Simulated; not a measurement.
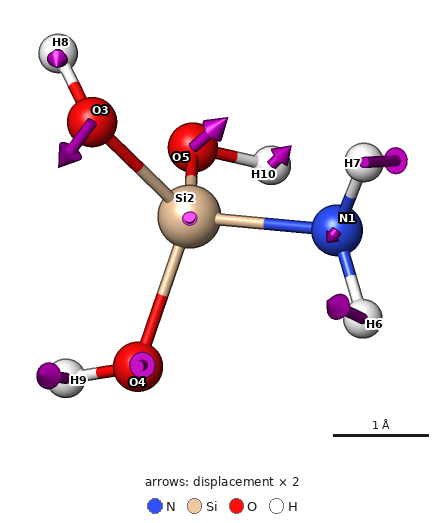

A relaxation of SiNH₅O₃. The starting structure is drawn; purple arrows show the displacements, 2 times their true length. The two geometries are superimposed by the best rigid fit.

Style: ball-and-stick. Shown at a tilt.

The start comes from PBE-D4/def2-SVP.

The calculation used RKS PBE0-D4/def2-TZVP. (force threshold 0.005 eV/Å; at most 150 steps)

Which element moves most?

Answer. Hydrogen: up to 0.49 Å, against 0.33 Å for oxygen.

What did the optimiser do to the structure, and how much energy did it gain?

Answer. The largest move after the best rigid fit is that of H7, 0.49 Å. By element the largest moves are H 0.49 Å, O 0.33 Å, N 0.09 Å, Si 0.07 Å. Among the contacts that change: Si2–O5 1.682 → 1.642 Å, Si2–O4 1.673 → 1.634 Å, Si2–O3 1.672 → 1.640 Å, N1–Si2 1.722 → 1.697 Å. Bond angles that change, for instance: N1–Si2–O3 112.4° → 118.5°, O3–Si2–O4 113.1° → 107.2°, O4–Si2–O5 111.4° → 116.0°. Among other motions, groups turn about Si2–O4 by about 45°, N1–Si2 by about 35°. After 13 accepted moves (16 points after the start) the energy has fallen by 0.127 eV. The largest force component goes from 1 to 0.0017 eV/Å. The line search rejected the trial steps at points 6, 8, 15 of the run, counted from 0. The run took about 4 core-minutes on a shared host.
